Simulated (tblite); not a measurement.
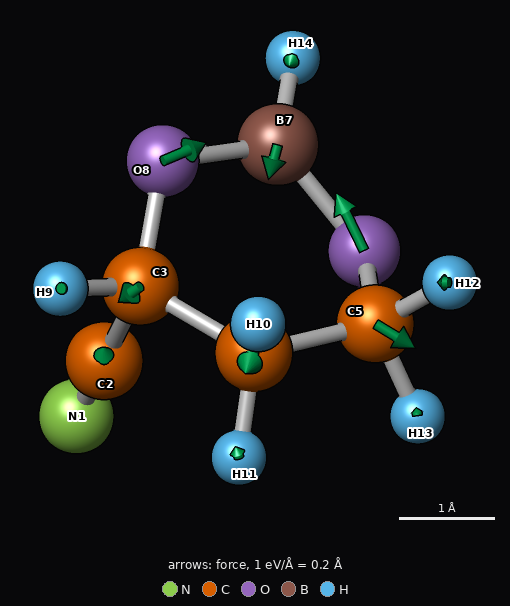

Starting geometry of C4H6BNO2 with the computed forces as green arrows. Style: ball-and-stick. Shown from a free direction.

Method: GFN2-xTB geometry optimisation, gas phase (tblite 0.8.0). 

Q: What follows when this structure is relaxed?

A: It isn't relaxed: the largest force vector, on an O atom, is 3.49 eV/Å. The final displacements have little in common with the starting forces (cosine between the two patterns 0.17). The largest move after the best rigid fit is that of an H atom, 0.82 Å. By element the largest moves are H 0.82 Å, O 0.66 Å, N 0.46 Å, C 0.27 Å, B 0.15 Å. Some distances before and after: B–O 1.450 → 1.346 Å, C–C 1.501 → 1.456 Å, C–C 1.487 → 1.529 Å, C–C 1.502 → 1.539 Å. Among the angles between lasting bonds that change: C–O–B 113.1° → 119.5°, C–O–B 114.3° → 120.1°, O–B–O 118.7° → 124.3°. Among other motions, torsion angles change about C–O by about 65°, C–C by about 55°, B–O by about 30°. Over 73 geometry steps the energy falls by 0.900 eV.

Time and hardware: the GFN2-xTB geometry optimisation behind this (14 atoms in its input) took 0.39 s on one thread of Arm Neoverse V1, with a peak memory of 0.18 GiB. The host was shared with other jobs.
